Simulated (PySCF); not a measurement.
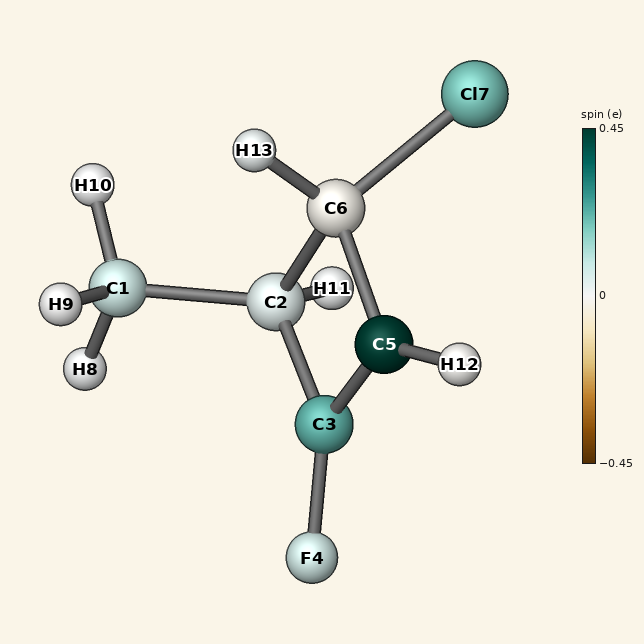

Atoms are coloured by their Mulliken spin populations. The species has charge +1 and is a spin doublet. The computed structure is the end point of a GFN2-xTB optimisation. No frequency run is at hand to confirm it as a minimum. Level of theory: UKS B3LYP, pcH-1 on C Cl F H, non-relativistic (PySCF 2.14.0).

Give the Mulliken spin populations atom by atom.

| atom | value (e) |
| --- | --- |
| C1 | 0.07 |
| C2 | 0.03 |
| C3 | 0.21 |
| F4 | 0.06 |
| C5 | 0.45 |
| C6 | −0.02 |
| Cl7 | 0.18 |
| H8 | 0.01 |
| H9 | 0.00 |
| H10 | 0.00 |
| H11 | 0.01 |
| H12 | −0.01 |
| H13 | 0.02 |

The run warned: orbitally degenerate or nearly so: second-order g, spin-orbit hyperfine and D do not apply.

Mulliken values depend strongly on the basis set.

Run time: the PySCF run behind this (13 atoms in its input) needed 58 s of wall time on one thread of Arm Neoverse V2, with a peak memory of 0.98 GiB. The host was shared, so the time is rough.
